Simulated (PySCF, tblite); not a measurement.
# C₇H₅ClO₂: Lewis adducts, NMR shifts

What do calculations give for the Lewis adducts, NMR shifts of C₇H₅ClO₂ (`O=C(O)c1ccc(Cl)cc1`)?

Computed with tblite 0.8.0 and PySCF 2.14.0 and routines of our own; the level stands in each step. Atoms count from 0.

## 1. The starting structure

15 atoms, charge 0, multiplicity 1; geometry from: start built from the parent or by distance geometry.

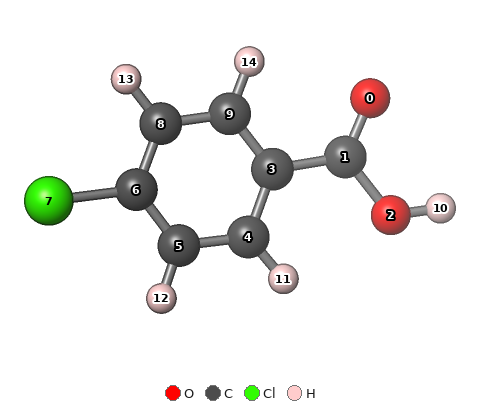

The starting geometry (oxygen red, carbon dark grey, chlorine green, hydrogen pink).

## 2. Geometry optimisation with GFN2-xTB

Job settings and geometry (Å):

```
{"job": {"kind": "relax", "xc": "GFN2-xTB", "basis": "xTB"}, "charge": 0, "multiplicity": 1}
O      2.870800     0.643800    -0.511500
C      2.077300    -0.060500     0.152800
O      2.633800    -0.985600     1.117500
C      0.616900     0.023500     0.002100
C     -0.215800    -0.796400     0.795500
C     -1.584300    -0.688400     0.599700
C     -2.096800     0.204800    -0.317500
Cl    -3.834600     0.356600    -0.539800
C     -1.274500     1.004600    -1.081100
C      0.094500     0.912100    -0.906900
H      3.623600    -1.062200     1.239700
H      0.234700    -1.480500     1.490400
H     -2.208800    -1.323000     1.233900
H     -1.696600     1.713700    -1.816500
H      0.750900     1.553500    -1.502100
```

Started as:

```bash
$ OMP_NUM_THREADS=1 python redox_run.py task.json out
```

This one command runs all jobs of the session in turn.

Standard output:

```text
step      E/eV     max force
  0    -821.92970    4.205
  1    -822.14758    4.276
  2    -822.29535    1.135
  3    -822.34210    0.782
  4    -822.39056    0.691
  5    -822.42910    0.438
  6    -822.44050    0.277
  7    -822.44711    0.194
  8    -822.45008    0.163
  9    -822.45178    0.137
 10    -822.45278    0.082
 11    -822.45352    0.062
 12    -822.45396    0.053
 13    -822.45421    0.037
 14    -822.45436    0.029
 15    -822.45444    0.020
 16    -822.45448    0.016
 17    -822.45450    0.012
 18    -822.45452    0.013
 19    -822.45454    0.011
 20    -822.45455    0.007
```

Step by step:

```tsv
step	energy from step 0 (eV)	largest force (eV/Å)
0	0.0000	4.2047
1	-0.2179	4.2761
2	-0.3656	1.1348
3	-0.4124	0.7817
4	-0.4609	0.6912
5	-0.4994	0.4377
6	-0.5108	0.2769
7	-0.5174	0.1935
8	-0.5204	0.1634
9	-0.5221	0.1365
10	-0.5231	0.0822
11	-0.5238	0.0615
12	-0.5243	0.0532
13	-0.5245	0.0373
14	-0.5247	0.0289
15	-0.5247	0.0199
16	-0.5248	0.0155
17	-0.5248	0.0124
18	-0.5248	0.0130
19	-0.5248	0.0106
20	-0.5249	0.0073
```

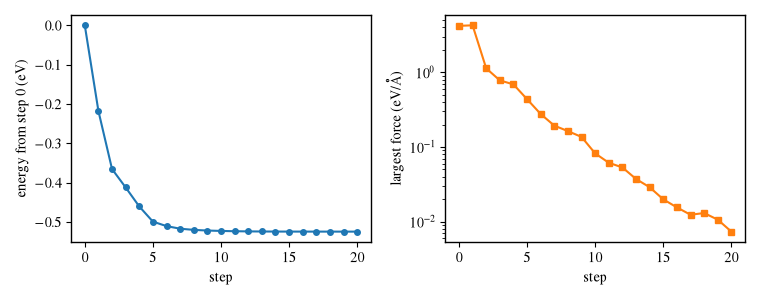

Energy and largest force along the relaxation.

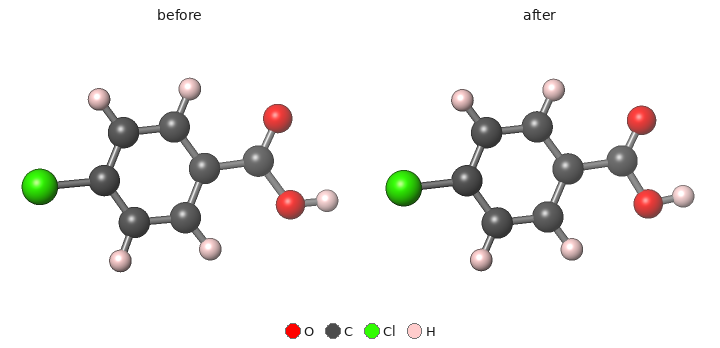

Before and after, at one scale.

Close pairs (by a distance rule), those that changed most:

```tsv
bond	before (Å)	after (Å)	change (Å)
C1–O2	1.448	1.342	-0.106
O0–C1	1.252	1.206	-0.046
C6–Cl7	1.759	1.724	-0.034
O2–H10	1.000	0.970	-0.030
C8–H13	1.105	1.079	-0.027
C3–C4	1.412	1.393	-0.020
C3–C9	1.374	1.394	+0.020
C5–H12	1.093	1.079	-0.015
```

The end geometry stands in the next job.

## 3. Vibrational analysis with GFN2-xTB

Job settings and geometry (Å):

```
{"job": {"kind": "ir", "xc": "GFN2-xTB", "basis": "xTB"}, "charge": 0, "multiplicity": 1}
O      2.901991     0.603352    -0.469306
C      2.119679    -0.061555     0.162666
O      2.523055    -0.954653     1.079929
C      0.649038     0.010995     0.019782
C     -0.201084    -0.788682     0.779934
C     -1.569338    -0.693468     0.618835
C     -2.087906     0.201966    -0.306662
Cl    -3.796068     0.319691    -0.508619
C     -1.252017     1.004218    -1.072014
C      0.114332     0.906986    -0.904470
H      3.491779    -0.957141     1.127618
H      0.215967    -1.481300     1.493621
H     -2.235451    -1.307064     1.204582
H     -1.672525     1.693374    -1.787214
H      0.789721     1.519260    -1.482505
```

Standard output:

```text
mode    cm-1     km/mol
  1      49.4      1.94
  2      80.6      0.39
  3     155.9      1.58
  4     246.6      0.42
  5     285.8      1.32
  6     291.9      2.10
  7     369.9      0.05
  8     442.6     10.32
  9     470.1     12.36
 10     513.4      8.60
 11     593.6     53.97
 12     599.8      0.49
 13     649.9     30.65
 14     659.2     76.19
 15     726.8    119.26
 16     788.4     42.77
 17     825.0      8.69
 18     869.5      0.03
 19     917.3      0.14
 20     926.7      0.02
 21     993.2     30.50
 22    1096.2    124.05
 23    1112.3    141.77
 24    1130.3     40.32
 25    1147.0     87.99
 26    1184.5      3.98
 27    1250.6     11.66
 28    1274.8    291.76
 29    1327.5      1.90
 30    1399.9      8.01
 31    1450.1      2.52
 32    1571.4      4.44
 33    1577.6    155.07
 34    1757.4    492.29
 35    3097.7      2.29
 36    3102.3      7.26
 37    3107.9      8.06
 38    3113.5      4.38
 39    3455.0     50.33
ZPE 266.836  H(298)-E 292.198  G(298)-E 177.539 kJ/mol  S 384.57 J/(mol K)
```

The strongest bands and the atoms that carry them (share of the mass-weighted mode):

```tsv
cm⁻¹	km/mol	atoms
659	76.2	H10 24 %, C6 15 %, C3 13 %
727	119.3	C1 46 %, C3 14 %
1096	124.0	C6 25 %, H13 17 %, H11 11 %
1112	141.8	O2 17 %, H12 13 %, H14 12 %, C6 11 %
1147	88.0	H10 40 %, C3 20 %, H11 13 %
1275	291.8	C1 41 %, C3 17 %, H10 14 %
1578	155.1	C9 24 %, C4 24 %, C8 20 %, C5 18 %
1757	492.3	C1 62 %, O0 35 %
```

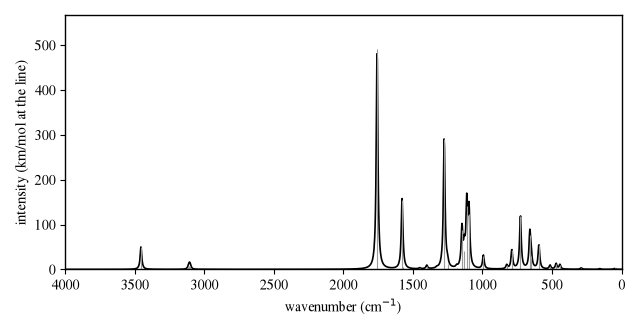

The infrared spectrum from these modes, unscaled. Lines are broadened to a width of 14 cm⁻¹ (Lorentzian).

## 4. Optimising the geometry at PBE0-D3(BJ)/ma-def2-SVP

Settings changed since step 3:

```diff
@@ -1,2 +1,2 @@
-{"job": {"kind": "ir", "xc": "GFN2-xTB", "basis": "xTB"}, "charge": 0, "multiplicity": 1}
+{"job": {"xc": "PBE0", "basis": "ma-def2-SVP", "d3": "d3bj", "grid": 1, "kind": "geom"}, "charge": 0, "multiplicity": 1}
 O      2.901991     0.603352    -0.469306
```

Standard output:

```text
step   0  E = -879.38900755  max force = 0.007141
step   1  E = -879.39001922  max force = 0.001418
step   2  E = -879.39002167  max force = 0.000263
optimisation converged
```

It took 56 s on 1 thread of Intel Xeon Platinum 8488C, shared host; peak memory 0.9 GiB.

The steps of the relaxation:

```tsv
step	energy from step 0 (eV)	largest force component (eV/Å)
0	0.0000	0.3672
1	-0.0275	0.0729
2	-0.0276	0.0135
```

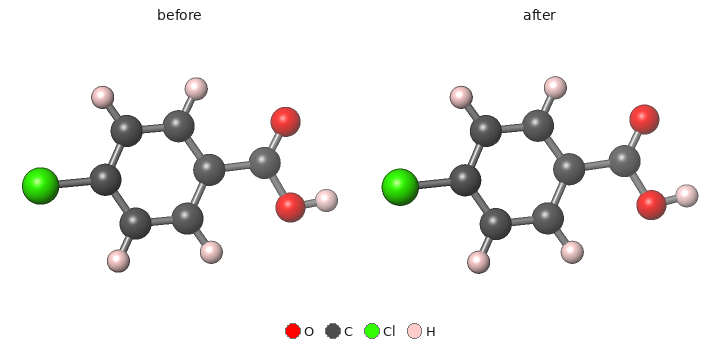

The geometry before (left) and after (right).

Close pairs (by a distance rule), those that changed most:

```tsv
bond	before (Å)	after (Å)	change (Å)
C4–H11	1.078	1.091	+0.013
C9–H14	1.079	1.092	+0.013
C8–H13	1.079	1.091	+0.013
C5–H12	1.079	1.091	+0.013
C4–C5	1.381	1.391	+0.010
C6–Cl7	1.724	1.734	+0.010
C8–C9	1.380	1.389	+0.009
C6–C8	1.389	1.396	+0.007
```

The next job starts from the end point, and lists it.

```tsv
at the end point	value
rotational constants (GHz, main isotopes)	3.880, 0.554, 0.485
dipole moment (D)	1.47
```

## 5. Single point (C₇H₅ClO₂): wB97X-D3(BJ)/ma-def2-SVP

Geometry: PBE0-D3(BJ)/ma-def2-SVP.

Job settings and geometry (Å):

```
{"job": {"kind": "sp", "xc": "wB97X", "basis": "ma-def2-SVP", "d3": "d3bj", "grid": 2}, "charge": 0, "multiplicity": 1}
O      2.893145     0.603486    -0.533258
C      2.129865    -0.054620     0.130590
O      2.553855    -0.915544     1.067801
C      0.652292     0.000255     0.011342
C     -0.190404    -0.804502     0.786388
C     -1.571467    -0.713924     0.644878
C     -2.101876     0.188214    -0.277331
Cl    -3.822312     0.306950    -0.455786
C     -1.276284     0.997367    -1.059212
C      0.101385     0.897644    -0.909708
H      3.521114    -0.869827     1.076791
H      0.239852    -1.505246     1.503869
H     -2.238129    -1.336505     1.243770
H     -1.714270     1.695490    -1.774430
H      0.775607     1.516769    -1.505541
```

Standard output:

```text
coarse grid: 14504 points
cycle   1  E = -879.8406838972  dE =  2.347e+00  |g| = 9.439e-01  |ddm| = 1.123e+01
cycle   2  E = -879.7900550213  dE =  5.063e-02  |g| = 1.169e+00  |ddm| = 6.540e+00
cycle   3  E = -880.0353745553  dE = -2.453e-01  |g| = 1.345e-01  |ddm| = 3.553e+00
cycle   4  E = -880.0382586658  dE = -2.884e-03  |g| = 7.179e-02  |ddm| = 6.238e-01
cycle   5  E = -880.0393229349  dE = -1.064e-03  |g| = 1.026e-02  |ddm| = 2.116e-01
cycle   6  E = -880.0393621338  dE = -3.920e-05  |g| = 3.238e-03  |ddm| = 7.460e-02
cycle   7  E = -880.0393672882  dE = -5.154e-06  |g| = 1.335e-03  |ddm| = 2.686e-02
final grid: 139480 points
cycle   8  E = -880.1535840660  dE = -2.440e-05  |g| = 6.329e-03  |ddm| = 1.622e-01
cycle   9  E = -880.1535830077  dE =  1.058e-06  |g| = 7.139e-03  |ddm| = 3.120e-02
cycle  10  E = -880.1535918003  dE = -8.793e-06  |g| = 7.062e-04  |ddm| = 1.485e-02
cycle  11  E = -880.1535918968  dE = -9.655e-08  |g| = 2.906e-04  |ddm| = 2.162e-03
cycle  12  E = -880.1535919184  dE = -2.156e-08  |g| = 9.068e-05  |ddm| = 1.192e-03
cycle  13  E = -880.1535919220  dE = -3.613e-09  |g| = 2.557e-05  |ddm| = 4.054e-04
converged SCF energy = -880.1535919220
```

It took 18 s on 1 thread of Intel Xeon Platinum 8488C, shared host; peak memory 1 GiB.

## 6. Optimising the geometry with GFN2-xTB

This step treats C₇H₆ClO₂−, `[O-][C@@H](O)c1ccc(Cl)cc1`.

Job settings and geometry (Å):

```
{"job": {"kind": "relax", "xc": "GFN2-xTB", "basis": "xTB"}, "charge": -1, "multiplicity": 1}
O      2.909400     0.597400    -0.538500
C      2.119100    -0.046000     0.107600
O      2.571300    -0.923200     1.071000
C      0.649800     0.014900    -0.009300
C     -0.193600    -0.808300     0.797700
C     -1.582500    -0.715600     0.636100
C     -2.101500     0.194000    -0.288300
Cl    -3.810900     0.316000    -0.450800
C     -1.267300     0.990500    -1.060400
C      0.092000     0.895000    -0.904400
H      3.514200    -0.873800     1.069900
H      0.231400    -1.512000     1.503700
H     -2.249300    -1.334200     1.260400
H     -1.706800     1.693600    -1.783300
H      0.768100     1.533700    -1.505000
H      2.237000    -0.888700    -0.558100
```

Standard output:

```text
step      E/eV     max force
  0    -838.77085    9.332
  1    -839.97847    5.213
  2    -840.55520    2.739
  3    -840.99399    1.383
  4    -841.08379    1.188
  5    -841.15716    0.854
  6    -841.18605    0.327
  7    -841.19100    0.250
  8    -841.19670    0.226
  9    -841.20095    0.243
 10    -841.20889    0.251
 11    -841.21569    0.250
 12    -841.22154    0.166
 13    -841.22566    0.144
 14    -841.22943    0.138
 15    -841.23326    0.157
 16    -841.23712    0.155
 17    -841.24155    0.190
 18    -841.24671    0.221
 19    -841.25193    0.217
 20    -841.24934    0.799
 21    -841.25804    0.123
 22    -841.25997    0.095
 23    -841.26308    0.142
 24    -841.26427    0.105
 25    -841.26732    0.105
 26    -841.26914    0.126
 27    -841.27125    0.153
 28    -841.27236    0.311
 29    -841.27458    0.138
 30    -841.27644    0.145
 31    -841.27830    0.170
 32    -841.27993    0.151
 33    -841.28149    0.153
 34    -841.28269    0.061
 35    -841.28334    0.195
 36    -841.28430    0.081
 37    -841.28510    0.073
 38    -841.28637    0.078
 39    -841.28693    0.083
 40    -841.28784    0.087
 41    -841.28854    0.091
 42    -841.28940    0.091
 43    -841.29020    0.103
 44    -841.29090    0.089
 45    -841.29132    0.150
 46    -841.29189    0.052
 47    -841.29239    0.051
 48    -841.29275    0.048
 49    -841.29302    0.039
 50    -841.29327    0.035
 51    -841.29356    0.045
 52    -841.29397    0.064
 53    -841.29441    0.059
 54    -841.29471    0.053
 55    -841.29486    0.035
 56    -841.29493    0.037
 57    -841.29500    0.022
 58    -841.29508    0.030
 59    -841.29518    0.031
 60    -841.29529    0.031
 61    -841.29538    0.032
 62    -841.29548    0.030
 63    -841.29560    0.029
 64    -841.29576    0.036
 65    -841.29602    0.040
 66    -841.29642    0.057
 67    -841.29687    0.071
 68    -841.29723    0.053
 69    -841.29742    0.052
 70    -841.29753    0.031
 71    -841.29765    0.046
 72    -841.29777    0.034
 73    -841.29788    0.028
 74    -841.29798    0.020
 75    -841.29808    0.025
 76    -841.29824    0.036
 77    -841.29847    0.043
 78    -841.29875    0.045
 79    -841.29906    0.044
 80    -841.29944    0.052
 81    -841.29994    0.064
 82    -841.30052    0.081
 83    -841.30098    0.096
 84    -841.30145    0.050
 85    -841.30179    0.050
 86    -841.30211    0.054
 87    -841.30234    0.044
 88    -841.30253    0.032
 89    -841.30269    0.034
 90    -841.30283    0.048
 91    -841.30288    0.053
 92    -841.30302    0.033
 93    -841.30310    0.024
 94    -841.30321    0.018
 95    -841.30329    0.022
 96    -841.30338    0.035
 97    -841.30344    0.033
 98    -841.30350    0.021
 99    -841.30356    0.019
100    -841.30361    0.016
101    -841.30365    0.011
102    -841.30367    0.014
103    -841.30370    0.012
104    -841.30372    0.013
105    -841.30374    0.008
```

Step by step: (not every step is listed)

```tsv
step	energy from step 0 (eV)	largest force (eV/Å)
0	0.0000	9.3321
1	-1.2076	5.2129
2	-1.7844	2.7395
3	-2.2231	1.3831
4	-2.3129	1.1876
5	-2.3863	0.8543
6	-2.4152	0.3272
7	-2.4202	0.2498
8	-2.4258	0.2261
17	-2.4707	0.1897
26	-2.4983	0.1265
35	-2.5125	0.1947
44	-2.5200	0.0893
53	-2.5236	0.0589
62	-2.5246	0.0305
71	-2.5268	0.0460
80	-2.5286	0.0522
89	-2.5318	0.0342
98	-2.5326	0.0214
100	-2.5328	0.0157
101	-2.5328	0.0114
102	-2.5328	0.0136
103	-2.5329	0.0119
104	-2.5329	0.0126
105	-2.5329	0.0079
```

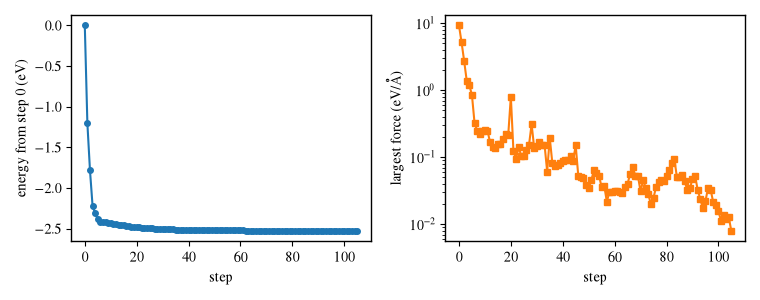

Energy and force, step by step.

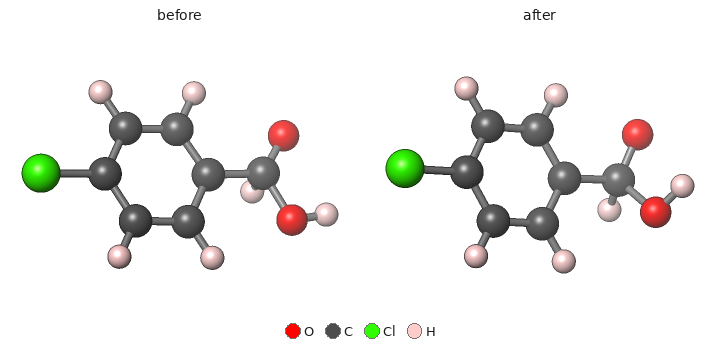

The geometry before (left) and after (right).

Close pairs (by a distance rule), those that changed most:

```tsv
bond	before (Å)	after (Å)	change (Å)
C1–O2	1.379	1.497	+0.118
C1–C3	1.475	1.558	+0.083
O0–C1	1.207	1.274	+0.067
C1–H15	1.080	1.147	+0.066
C3–C4	1.428	1.387	-0.041
C9–H14	1.107	1.081	-0.026
C6–Cl7	1.721	1.747	+0.026
C5–H12	1.103	1.082	-0.022
```

The end geometry stands in the next job.

## 7. Infrared spectrum with GFN2-xTB

Job settings and geometry (Å):

```
{"job": {"kind": "ir", "xc": "GFN2-xTB", "basis": "xTB"}, "charge": -1, "multiplicity": 1}
O      2.888406     0.506460    -0.741181
C      2.200582    -0.400857    -0.170126
O      2.585270    -0.640214     1.256520
C      0.659995    -0.169979    -0.130906
C     -0.196548    -0.988934     0.590601
C     -1.564362    -0.777252     0.567786
C     -2.066763     0.260071    -0.197894
Cl    -3.793200     0.527400    -0.236123
C     -1.238336     1.089644    -0.929783
C      0.126418     0.866061    -0.882995
H      3.136884     0.125520     1.448825
H      0.218258    -1.790337     1.184601
H     -2.236988    -1.404381     1.137058
H     -1.656201     1.895576    -1.517588
H      0.826285     1.490582    -1.420538
H      2.290804    -1.456093    -0.610060
```

Standard output:

```text
mode    cm-1     km/mol
  1      24.7      1.76
  2      73.0      5.45
  3     136.3      4.25
  4     192.3     19.45
  5     231.5     90.81
  6     272.5      5.86
  7     286.1      4.49
  8     350.0      0.29
  9     399.6      5.52
 10     451.3      7.32
 11     471.9      6.01
 12     537.1      1.35
 13     595.7      0.76
 14     619.6     10.60
 15     697.3      5.21
 16     751.9    114.13
 17     780.9    307.77
 18     825.3     29.25
 19     860.3      0.48
 20     905.6      0.40
 21     924.1      1.16
 22     984.2      9.65
 23    1086.6      3.93
 24    1105.7      4.22
 25    1109.8      9.25
 26    1136.9      5.17
 27    1176.3      2.29
 28    1231.5    165.06
 29    1248.5      3.35
 30    1305.5     15.58
 31    1334.4      5.48
 32    1378.8    393.98
 33    1402.0    102.66
 34    1445.2     32.44
 35    1560.3      1.36
 36    1584.6     22.17
 37    2272.8    504.39
 38    3055.2     34.53
 39    3058.2     52.66
 40    3074.0     11.91
 41    3082.5     35.43
 42    3568.0      6.80
ZPE 284.637  H(298)-E 312.335  G(298)-E 192.663 kJ/mol  S 401.38 J/(mol K)
```

The strongest bands and the atoms that carry them (share of the mass-weighted mode):

```tsv
cm⁻¹	km/mol	atoms
232	90.8	H10 61 %, O2 15 %
752	114.1	C1 24 %
781	307.8	C1 57 %, O2 15 %
1232	165.1	H15 80 %
1379	394.0	C1 45 %, O0 23 %
1402	102.7	C6 17 %, C3 17 %, C1 11 %
2273	504.4	H15 95 %
3058	52.7	H13 60 %, H12 26 %
```

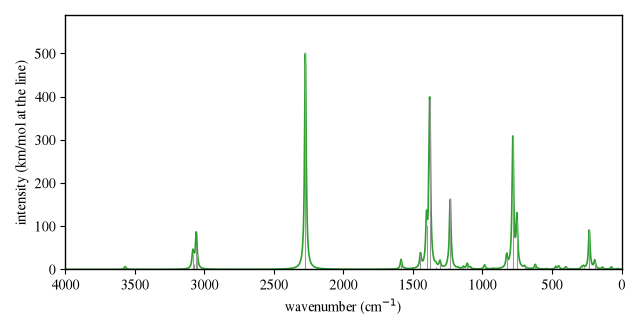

The infrared spectrum from these modes, unscaled. Lines are broadened to a width of 14 cm⁻¹ (Lorentzian).

## 8. Optimising the geometry at PBE0-D3(BJ)/ma-def2-SVP

This step treats C₇H₆ClO₂−, `[O-][C@@H](O)c1ccc(Cl)cc1`.

Settings changed since step 7:

```diff
@@ -1,2 +1,2 @@
-{"job": {"kind": "ir", "xc": "GFN2-xTB", "basis": "xTB"}, "charge": -1, "multiplicity": 1}
+{"job": {"xc": "PBE0", "basis": "ma-def2-SVP", "d3": "d3bj", "grid": 1, "kind": "geom"}, "charge": -1, "multiplicity": 1}
 O      2.888406     0.506460    -0.741181
```

Standard output:

```text
step   0  E = -879.99183996  max force = 0.017148
step   1  E = -879.99360119  max force = 0.007439
step   2  E = -879.99318800  max force = 0.009176
step   3  E = -879.99392705  max force = 0.001281
step   4  E = -879.99394090  max force = 0.000119
optimisation converged
```

Run time: 1.7 min. Hardware: 1 thread of Intel Xeon Platinum 8488C, shared host; peak memory 1 GiB.

The steps of the relaxation: (the energy doesn't fall at every step)

```tsv
step	energy from step 0 (eV)	largest force component (eV/Å)
0	0.0000	0.8818
1	-0.0479	0.3825
2	-0.0367	0.4718
3	-0.0568	0.0659
4	-0.0572	0.0061
```

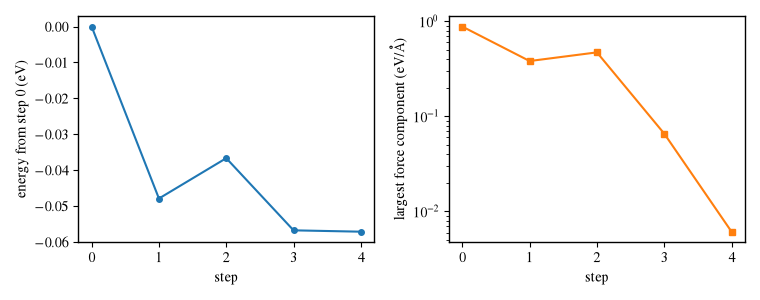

Energy and largest force along the relaxation.

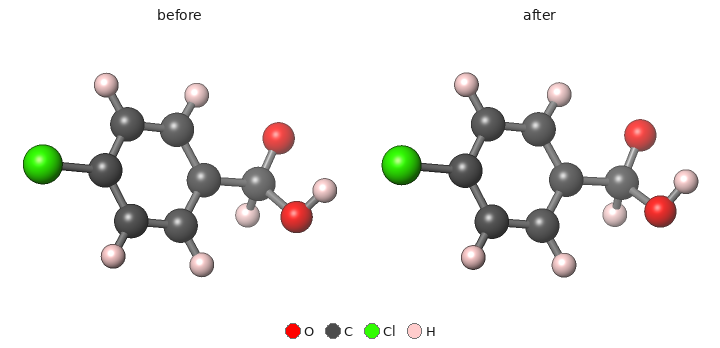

The geometry before (left) and after (right).

Distances of close pairs at the start and the end, largest changes first:

```tsv
bond	before (Å)	after (Å)	change (Å)
O0–C1	1.274	1.297	+0.024
C9–H14	1.081	1.095	+0.014
C4–H11	1.080	1.094	+0.014
C1–O2	1.497	1.483	-0.014
C8–C9	1.384	1.396	+0.012
C6–Cl7	1.747	1.760	+0.012
C8–H13	1.082	1.093	+0.011
C1–H15	1.147	1.136	-0.011
```

The next job starts from the end point, and lists it.

```tsv
at the end point	value
point group (found at 0.08 Å tolerance)	C1
rotational constants (GHz, main isotopes)	3.606, 0.541, 0.483
```

(Part 1 of 3 ends here.)
